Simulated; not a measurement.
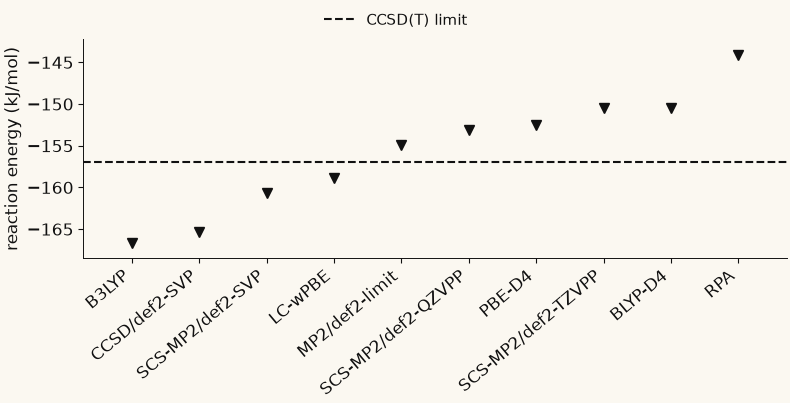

Electronic reaction energy of C₂H₆SeTe (CC([SeH])[TeH]) + InH₂F ([F][InH2]) → InH₂SeF ([F][InH][SeH]) + C₂H₆Te (CC[TeH]) (SMILES in brackets) at several levels (functionals in def2-TZVPP unless a basis is named), isolated molecules at PBE0-D4 triple-zeta geometries, minima by their frequencies, no zero-point or thermal terms. The line is frozen-core CCSD(T) at the basis limit (MP2 extrapolated from triple and quadruple zeta, plus CCSD(T) less MP2 in a smaller set). RPA holds a correlation term that converges slowly with the basis, so part of the distance to the limit is basis error. No dispersion term is added to B3LYP and LC-wPBE. The distance of CCSD/def2-SVP, SCS-MP2/def2-SVP, SCS-MP2/def2-QZVPP and SCS-MP2/def2-TZVPP to the limit includes basis error. Core potentials past Kr. The limit lies 5.0 kJ/mol from CCSD(T)/def2-TZVPP, so the line itself is uncertain by a part of that.

Which level comes closest to the line (CCSD(T) limit), and which misses most?

Answer. Closest LC-wPBE (−158.9 kJ/mol), against −157.0 kJ/mol; farthest RPA (−144.1 kJ/mol).

What do zero-point energy and temperature add?

Answer. Zero-point change 11.6 kJ/mol; at 298.15 K and 1 bar the CCSD(T) limit plus thermal terms gives an enthalpy of reaction of −145.1 and a free energy of −150.4 kJ/mol (harmonic PBE0-D4 modes, ideal gas).

Note: no scalar relativity up to krypton; outer-core shells are correlated without core-valence functions, which makes the correlated values less sure; spin-orbit coupling is left out, and with In and Te it can shift these values.
